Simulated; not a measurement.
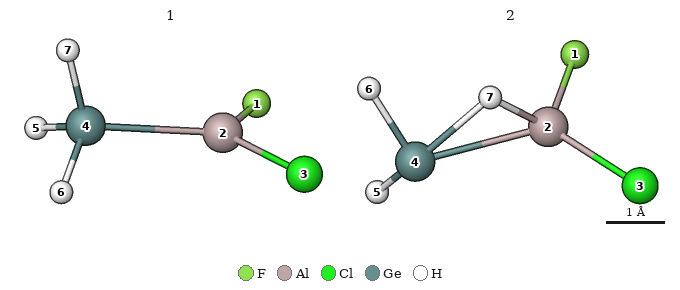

Two geometries of AlGeH3ClF, drawn at one scale. One is the start of a relaxation, the other its converged end. The picture is a ball-and-stick view, seen from a free direction.

These are results of an electronic-structure code, RKS r2SCANh/def2-SVP, not measurements. Settings: no spin polarisation; force threshold 0.02 eV/Å; at most 50 steps.

Which of the two is the end point?

Answer. Structure 1 is the relaxed one. The run was meant to prepare an end point of a later path (hydrogen shift) calculation, from a guessed geometry; whether the relaxed structure still is that end point isn't judged here. Over 18 accepted moves (19 points after the start) the energy falls by 379.2 kJ/mol. Largest force component: 3.1 eV/Å at the start, 0.017 eV/Å at the end. The line search rejected the trial step at point 17 of the run, counted from 0. The largest move after the best rigid fit is that of H6, 1.92 Å. Largest moves by element: H 1.92 Å, F 1.00 Å, Ge 0.65 Å, Al 0.31 Å, Cl 0.22 Å. Near-neighbour distances that change, for instance: Al2–H7 1.540 → 3.297 Å, Ge4–H7 1.852 → 1.536 Å, F1–Al2 1.832 → 1.660 Å, Al2–Cl3 2.213 → 2.095 Å. Bonds break, among them: Al2–H7 (1.54 → 3.30 Å). Bond angles that change, for instance: Al2–Ge4–H7 39.6° → 110.0°, H5–Ge4–H7 146.6° → 107.8°, H6–Ge4–H7 75.2° → 107.5°.

Cost: the r2SCANh/def2-SVP relaxation behind this (7 atoms in its input) took 94 s on 2 threads of Arm Neoverse V1, with a peak memory of 0.24 GiB. Launch command: `dft run input.yaml --threads 2 --pin off --max-ram 3072MiB --backend cpu --events-out ev --progress --plain --runs-dir out`. The host was shared, and the program was a development build.
